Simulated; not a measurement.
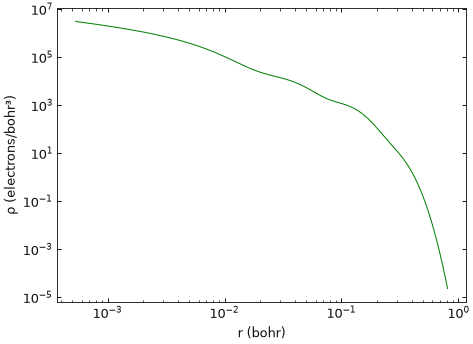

The plutonium ion Pu⁶⁴⁺ in the configuration [Ar] 3d10 4s2. Theory: scalar-relativistic Kohn-Sham, PBE, spin-polarised, spherical densities, point nucleus (computed with the in-house radial solver).

The plot shows the electron density ρ(r) on a logarithmic scale.

What does the plot show?

The density falls from 3.1×10⁶ electrons/bohr³ at the inner end (r = 0.00053 bohr) to 0.001 at r = 0.681 bohr, a common measure of the size of an atom or ion. The highest occupied orbital, 4s (⟨r⟩ = 0.276 bohr, −4799 eV), is also the most diffuse and sets the fall-off far out: over the last part drawn ln ρ falls by 30 per bohr, against 2√(−2ε) = 38 for the pure exponential. The steps in the slope mark the shells; the radial density has its minima at 0.017 and 0.076 bohr.

Time and hardware: the run behind this took 0.16 s of wall time on one thread (processor not recorded).
